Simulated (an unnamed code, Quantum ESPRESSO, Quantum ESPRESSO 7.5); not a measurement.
**Ballistic transmission: H₂ in line between two Pt chains**

Wanted: the transmission near the Fermi level and the conductance of this junction: H₂ in line between two Pt chains.

Program: Quantum ESPRESSO 7.5. Level of theory: plane-wave DFT, PBE, GBRV ultrasoft pseudopotentials (cross-check by the unnamed code with PAW datasets). Results are calculated unless marked as measured.

**1. Starting point**

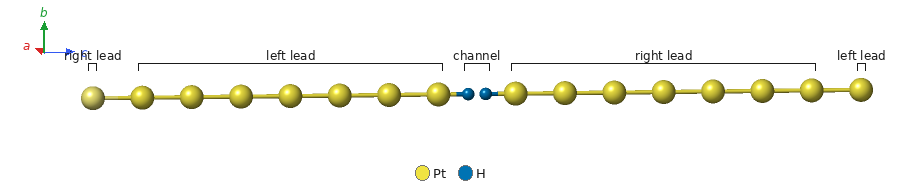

The cell as given, from the side, with the c axis across the page (platinum yellow, hydrogen blue). Some periodic images of atoms are drawn too.

The cell holds 16 atoms: 14 Pt and 2 H. Its edges and angles: a = 7.500 Å, b = 7.500 Å, c = 34.956 Å, α = 90.0°, β = 90.0°, γ = 90.0°. Regions: left lead, 7 atoms (7 Pt); channel, 2 atoms (2 H); right lead, 7 atoms (7 Pt). Vacuum lies along a and b. The structure is stacked along c, and the current runs across the ab planes.

**2. Ground state**

One periodic cell holds a stretch of lead, the junction and more lead; the atoms stay as built.

File scf.in:

```
&control
  prefix = 'scf'
  outdir = './out'
  pseudo_dir = './pseudo'
  calculation = 'scf'
  tprnfor = .true.
/
&system
  ibrav = 0
  nat = 16
  ntyp = 2
  ecutwfc = 34
  ecutrho = 170
  occupations = 'smearing'
  smearing = 'mv'
  degauss = 0.01
/
&electrons
  conv_thr = 1e-07
  mixing_beta = 0.25
  electron_maxstep = 120
  mixing_mode = 'local-TF'
/
ATOMIC_SPECIES
  Pt  195.0840  pt_pbe_v1.4.uspp.F.UPF
  H   1.0080  h_pbe_v1.4.uspp.F.UPF
CELL_PARAMETERS angstrom
  7.50000000000000 0.00000000000000 0.00000000000000
  0.00000000000000 7.50000000000000 0.00000000000000
  0.00000000000000 0.00000000000000 34.95560000000000
ATOMIC_POSITIONS crystal
  Pt  0.500000000000 0.500000000000 0.000000000000
  Pt  0.500000000000 0.500000000000 0.068658526817
  Pt  0.500000000000 0.500000000000 0.137317053634
  Pt  0.500000000000 0.500000000000 0.205975580451
  Pt  0.500000000000 0.500000000000 0.274634107268
  Pt  0.500000000000 0.500000000000 0.343292634084
  Pt  0.500000000000 0.500000000000 0.411951160901
  H   0.500000000000 0.500000000000 0.453512455801
  H   0.500000000000 0.500000000000 0.477829017382
  Pt  0.500000000000 0.500000000000 0.519390312282
  Pt  0.500000000000 0.500000000000 0.588048839099
  Pt  0.500000000000 0.500000000000 0.656707365916
  Pt  0.500000000000 0.500000000000 0.725365892732
  Pt  0.500000000000 0.500000000000 0.794024419549
  Pt  0.500000000000 0.500000000000 0.862682946366
  Pt  0.500000000000 0.500000000000 0.931341473183
K_POINTS automatic
  1 1 3 0 0 0
```

Command:

```console
$ OMP_NUM_THREADS=1 mpirun -n 8 pw.x -nk 1 -in scf.in > scf.out
```

Output:

```text
Program PWSCF v.7.5 starts
[citation notice left out]

     Parallel version (MPI & OpenMP), running on       8 processor cores
     Number of MPI processes:                 8
     Threads/MPI process:                     1

     MPI processes distributed on     1 nodes
[...]
Current dimensions of program PWSCF are:
     Max number of different atomic species (ntypx) = 10
     Max number of k-points (npk) =  40000
     Max angular momentum in pseudopotentials (lmaxx) =  4
     Message from routine setup:
     using ibrav=0 with symmetry is DISCOURAGED, use correct ibrav instead

     R & G space division:  proc/nbgrp/npool/nimage =       8
     Subspace diagonalization in iterative solution of the eigenvalue problem:
     a serial algorithm will be used

     Parallelization info
     --------------------
     sticks:   dense  smooth     PW     G-vecs:    dense   smooth      PW
     Min         338     272     69                62064    44424    5649
     Max         339     273     70                62091    44439    5660
     Sum        2709    2177    553               496639   355421   45235

     Using Slab Decomposition

     bravais-lattice index     =            0
     lattice parameter (alat)  =      14.1729  a.u.
     unit-cell volume          =   13268.9296 (a.u.)^3
     number of atoms/cell      =           16
     number of atomic types    =            2
     number of electrons       =       226.00
     number of Kohn-Sham states=          136
     kinetic-energy cutoff     =      34.0000  Ry
     charge density cutoff     =     170.0000  Ry
     scf convergence threshold =      1.0E-07
     mixing beta               =       0.2500
     number of iterations used =            8  local-TF  mixing
     Exchange-correlation=  SLA  PW   PBX  PBC
                           (   1   4   3   4   0   0   0)

     celldm(1)=  14.172946  celldm(2)=   0.000000  celldm(3)=   0.000000
     celldm(4)=   0.000000  celldm(5)=   0.000000  celldm(6)=   0.000000

     crystal axes: (cart. coord. in units of alat)
               a(1) = (   1.000000   0.000000   0.000000 )
               a(2) = (   0.000000   1.000000   0.000000 )
               a(3) = (   0.000000   0.000000   4.660747 )

     reciprocal axes: (cart. coord. in units 2 pi/alat)
               b(1) = (  1.000000  0.000000  0.000000 )
               b(2) = (  0.000000  1.000000  0.000000 )
               b(3) = (  0.000000  0.000000  0.214558 )

     PseudoPot. # 1 for Pt read from file:
     ./pseudo/pt_pbe_v1.4.uspp.F.UPF
     Pseudo is Ultrasoft + core correction, Zval = 16.0
     Generated by new atomic code, or converted to UPF format
     Using radial grid of  985 points,  6 beta functions with:
                l(1) =   0
                l(2) =   0
                l(3) =   1
                l(4) =   1
                l(5) =   2
                l(6) =   2
     Q(r) pseudized with  8 coefficients,  rinner =    1.300   1.300   1.300
                                                       1.300   1.300

     PseudoPot. # 2 for H  read from file:
     ./pseudo/h_pbe_v1.4.uspp.F.UPF
     Pseudo is Ultrasoft, Zval =  1.0
     Generated by new atomic code, or converted to UPF format
     Using radial grid of  615 points,  2 beta functions with:
                l(1) =   0
                l(2) =   0
     Q(r) pseudized with  8 coefficients,  rinner =    0.700

     atomic species   valence    mass     pseudopotential
     Pt               16.00   195.08400     Pt( 1.00)
     H                 1.00     1.00800     H ( 1.00)

      8 Sym. Ops. (no inversion) found

   Cartesian axes

     site n.     atom                  positions (alat units)
         1        Pt     tau(   1) = (   0.5000000   0.5000000   0.0000000  )
         2        Pt     tau(   2) = (   0.5000000   0.5000000   0.3200000  )
         3        Pt     tau(   3) = (   0.5000000   0.5000000   0.6400000  )
         4        Pt     tau(   4) = (   0.5000000   0.5000000   0.9600000  )
         5        Pt     tau(   5) = (   0.5000000   0.5000000   1.2800000  )
         6        Pt     tau(   6) = (   0.5000000   0.5000000   1.6000000  )
         7        Pt     tau(   7) = (   0.5000000   0.5000000   1.9200000  )
         8        H      tau(   8) = (   0.5000000   0.5000000   2.1137067  )
         9        H      tau(   9) = (   0.5000000   0.5000000   2.2270400  )
        10        Pt     tau(  10) = (   0.5000000   0.5000000   2.4207467  )
        11        Pt     tau(  11) = (   0.5000000   0.5000000   2.7407467  )
        12        Pt     tau(  12) = (   0.5000000   0.5000000   3.0607467  )
        13        Pt     tau(  13) = (   0.5000000   0.5000000   3.3807467  )
        14        Pt     tau(  14) = (   0.5000000   0.5000000   3.7007467  )
        15        Pt     tau(  15) = (   0.5000000   0.5000000   4.0207467  )
        16        Pt     tau(  16) = (   0.5000000   0.5000000   4.3407467  )

     number of k points=     2  Marzari-Vanderbilt smearing, width (Ry)=  0.0100
                       cart. coord. in units 2pi/alat
        k(    1) = (   0.0000000   0.0000000   0.0000000), wk =   0.6666667
        k(    2) = (   0.0000000   0.0000000   0.0715193), wk =   1.3333333

     Dense  grid:   496639 G-vectors     FFT dimensions: (  60,  60, 288)

     Smooth grid:   355421 G-vectors     FFT dimensions: (  54,  54, 250)

     Estimated max dynamical RAM per process >     309.47 MB

     Estimated total dynamical RAM >       2.42 GB

     Initial potential from superposition of free atoms

     starting charge     218.9998, renormalised to     226.0000

     negative rho (up, down):  2.767E+00 0.000E+00
     Starting wfcs are  170 randomized atomic wfcs

     total cpu time spent up to now is        2.4 secs

     per-process dynamical memory:    90.5 Mb

     Self-consistent Calculation

     iteration #  1     ecut=    34.00 Ry     beta= 0.25
     Davidson diagonalization with overlap
     ethr =  1.00E-02,  avg # of iterations =  2.0

     negative rho (up, down):  3.020E+00 0.000E+00

     total cpu time spent up to now is        8.4 secs

     total energy              =   -2951.46819969 Ry
     estimated scf accuracy    <      44.57397980 Ry

     iteration #  2     ecut=    34.00 Ry     beta= 0.25
[...]
negative rho (up, down):  3.243E+00 0.000E+00

[...]
total energy              =   -2950.53227406 Ry
     estimated scf accuracy    <      16.42071120 Ry

     iteration #  3     ecut=    34.00 Ry     beta= 0.25
[...]
negative rho (up, down):  3.648E+00 0.000E+00

[...]
estimated scf accuracy    <       0.02566603 Ry

     iteration # 12     ecut=    34.00 Ry     beta= 0.25
[...]
negative rho (up, down):  2.561E+00 0.000E+00

[...]
total energy              =   -2949.13874620 Ry
     estimated scf accuracy    <       0.01303651 Ry

     iteration # 13     ecut=    34.00 Ry     beta= 0.25
[...]
negative rho (up, down):  2.519E+00 0.000E+00

[...]
total energy              =   -2949.13790640 Ry
     estimated scf accuracy    <       0.00254013 Ry

     iteration # 14     ecut=    34.00 Ry     beta= 0.25
[...]
negative rho (up, down):  2.517E+00 0.000E+00

[...]
total energy              =   -2949.13806696 Ry
     estimated scf accuracy    <       0.01010044 Ry

[...]
iteration # 17     ecut=    34.00 Ry     beta= 0.25
[...]
negative rho (up, down):  2.510E+00 0.000E+00

[...]
total energy              =   -2949.13797853 Ry
     estimated scf accuracy    <       0.00053003 Ry

     iteration # 18     ecut=    34.00 Ry     beta= 0.25
[...]
negative rho (up, down):  2.510E+00 0.000E+00

[...]
total energy              =   -2949.13797897 Ry
     estimated scf accuracy    <       0.00035423 Ry

     iteration # 19     ecut=    34.00 Ry     beta= 0.25
[...]
negative rho (up, down):  2.512E+00 0.000E+00

[...]
total energy              =   -2949.13797931 Ry
     estimated scf accuracy    <       0.00023815 Ry

     iteration # 20     ecut=    34.00 Ry     beta= 0.25
[...]
negative rho (up, down):  2.513E+00 0.000E+00

[...]
total energy              =   -2949.13798339 Ry
     estimated scf accuracy    <       0.00001447 Ry

     iteration # 21     ecut=    34.00 Ry     beta= 0.25
[...]
negative rho (up, down):  2.513E+00 0.000E+00

[...]
total energy              =   -2949.13798334 Ry
     estimated scf accuracy    <       0.00000528 Ry

     iteration # 22     ecut=    34.00 Ry     beta= 0.25
[...]
negative rho (up, down):  2.513E+00 0.000E+00

[...]
total energy              =   -2949.13798381 Ry
     estimated scf accuracy    <       0.00000076 Ry

     iteration # 23     ecut=    34.00 Ry     beta= 0.25
[...]
negative rho (up, down):  2.513E+00 0.000E+00

[...]
total energy              =   -2949.13798421 Ry
     estimated scf accuracy    <       0.00000044 Ry

     iteration # 24     ecut=    34.00 Ry     beta= 0.25
[...]
negative rho (up, down):  2.513E+00 0.000E+00

[...]
End of self-consistent calculation

          k = 0.0000 0.0000 0.0000 ( 44379 PWs)   bands (ev):

   -55.9538 -55.9359 -55.8815 -55.7442 -55.6432 -55.5224 -55.3987 -55.2871
   -55.1787 -55.0832 -54.9442 -54.8863 -54.6457 -54.6387 -54.5241 -54.5241
   -54.5241 -54.5241 -54.4532 -54.4532 -54.4212 -54.4212 -54.4191 -54.4191
   -54.4057 -54.4057 -54.3682 -54.3682 -54.3615 -54.3615 -54.3607 -54.3607
   -54.3561 -54.3561 -54.3096 -54.3096 -54.3083 -54.3083 -53.4467 -53.4467
   -53.4465 -53.4465 -12.5282  -9.5186  -9.3538  -8.8052  -8.5425  -7.4286
    -7.2932  -6.8974  -6.8974  -6.7980  -6.7980  -6.6293  -6.6293  -6.3451
    -6.3451  -6.0461  -6.0461  -5.6756  -5.6563  -5.6563  -5.6275  -5.2951
    -5.2951  -4.8075  -4.8075  -4.6935  -4.6320  -4.5502  -4.5456  -4.5263
    -4.5220  -4.5203  -4.4718  -4.4677  -4.4213  -4.4213  -4.3750  -4.3712
    -4.3559  -4.2681  -4.2646  -4.1685  -4.1566  -4.1536  -4.0514  -4.0414
    -4.0387  -4.0044  -3.9262  -3.9240  -3.8996  -3.8563  -3.8563  -3.8269
    -3.8251  -3.7240  -3.7225  -3.6212  -3.6200  -3.6196  -3.5594  -3.5585
    -3.4891  -3.4891  -3.3183  -3.2885  -3.2855  -3.2551  -3.2532  -3.2396
    -3.1532  -2.9952  -2.9952  -2.9512  -2.8626  -2.7261  -2.7261  -2.4736
    -2.4300  -2.4300  -2.2161  -0.4561  -0.3644   0.6306   0.6306   0.8945
     0.8945   1.0410   1.0410   1.4880   1.6055   1.6056   1.7785   1.7785

          k = 0.0000 0.0000 0.0715 ( 44434 PWs)   bands (ev):

   -55.9537 -55.9360 -55.8814 -55.7442 -55.6431 -55.5226 -55.3985 -55.2875
   -55.1784 -55.0834 -54.9441 -54.8863 -54.6457 -54.6387 -54.5241 -54.5241
   -54.5241 -54.5241 -54.4532 -54.4532 -54.4212 -54.4212 -54.4191 -54.4191
   -54.4058 -54.4058 -54.3682 -54.3682 -54.3615 -54.3615 -54.3607 -54.3607
   -54.3561 -54.3561 -54.3096 -54.3096 -54.3082 -54.3082 -53.4467 -53.4467
   -53.4465 -53.4465 -12.5282  -9.5416  -9.2794  -8.9714  -8.2974  -7.8362
    -6.8969  -6.8969  -6.8235  -6.8000  -6.8000  -6.6255  -6.6255  -6.3526
    -6.3526  -6.2506  -6.0324  -6.0324  -5.6794  -5.6794  -5.2607  -5.2607
    -5.0537  -4.8553  -4.8553  -4.6931  -4.6334  -4.5501  -4.5456  -4.5264
    -4.5221  -4.5173  -4.4912  -4.4717  -4.4676  -4.3752  -4.3714  -4.3625
    -4.3625  -4.3594  -4.2676  -4.2642  -4.1573  -4.1543  -4.1530  -4.0404
    -4.0377  -3.9275  -3.9271  -3.9271  -3.9253  -3.9187  -3.8256  -3.8238
    -3.7248  -3.7233  -3.7134  -3.6208  -3.6196  -3.5783  -3.5596  -3.5586
    -3.4537  -3.4082  -3.4082  -3.2885  -3.2854  -3.2551  -3.2532  -3.2061
    -3.0896  -3.0707  -3.0707  -2.9546  -2.8596  -2.7203  -2.6773  -2.6773
    -2.4443  -2.4443  -1.7888  -1.1205   0.3112   0.6568   0.6568   0.8042
     0.8042   1.0058   1.1707   1.1707   1.4377   1.4377   1.9636   1.9636

     the Fermi energy is    -3.1112 ev

!    total energy              =   -2949.13798454 Ry
     estimated scf accuracy    <       0.00000004 Ry
     smearing contrib. (-TS)   =       0.00732366 Ry
     internal energy E=F+TS    =   -2949.14530819 Ry

     The total energy is F=E-TS. E is the sum of the following terms:
     one-electron contribution =   -3425.23705949 Ry
     hartree contribution      =    1716.40741950 Ry
     xc contribution           =    -795.15369845 Ry
     ewald contribution        =    -445.16196975 Ry

     convergence has been achieved in  24 iterations

     negative rho (up, down):  2.513E+00 0.000E+00

     Forces acting on atoms (cartesian axes, Ry/au):

     atom    1 type  1   force =     0.00000000    0.00000000   -0.00517369
     atom    2 type  1   force =     0.00000000    0.00000000   -0.00916700
     atom    3 type  1   force =     0.00000000    0.00000000    0.00402378
     atom    4 type  1   force =     0.00000000    0.00000000    0.01549812
     atom    5 type  1   force =     0.00000000    0.00000000    0.00075387
     atom    6 type  1   force =     0.00000000    0.00000000   -0.03228977
     atom    7 type  1   force =     0.00000000    0.00000000   -0.17690729
     atom    8 type  2   force =     0.00000000    0.00000000    0.08546906
     atom    9 type  2   force =     0.00000000    0.00000000   -0.08546301
     atom   10 type  1   force =     0.00000000    0.00000000    0.17688701
     atom   11 type  1   force =     0.00000000    0.00000000    0.03228914
     atom   12 type  1   force =     0.00000000    0.00000000   -0.00074829
     atom   13 type  1   force =     0.00000000    0.00000000   -0.01550070
     atom   14 type  1   force =     0.00000000    0.00000000   -0.00402318
     atom   15 type  1   force =     0.00000000    0.00000000    0.00917929
     atom   16 type  1   force =     0.00000000    0.00000000    0.00517266

     Total force =     0.282869     Total SCF correction =     0.000408

[...]
=------------------------------------------------------------------------------=
   JOB DONE.
=------------------------------------------------------------------------------=
```

Run time: 1.9 min. Hardware: 8 MPI ranks of Arm Neoverse V2, shared host; peak memory 2.1 GiB.

Read from the output:

```
free energy  : -40125.0664 eV
Fermi energy : -3.111 eV
```

The run needed 24 iterations to bring the estimated error under 1e-07 Ry; the largest force on any atom, held or free, is 4.55 eV/Å.

[end of part 1 of 4]

[Logs are printed without paths, hosts, clocks, repeated set-up lines and the standing remarks that a program may print on its own settings, such as how far it seeks lower states.]

[Hosts, paths, dates, database ids (printed as entryN), source tags and the programs' standing remarks are cut or masked in the printed files.]

[Maps of the electrostatic potential energy from the unnamed code leave out the sawtooth potential of an applied field or a dipole correction, so their vacuum need not be flat; planar profiles and work functions include it.]
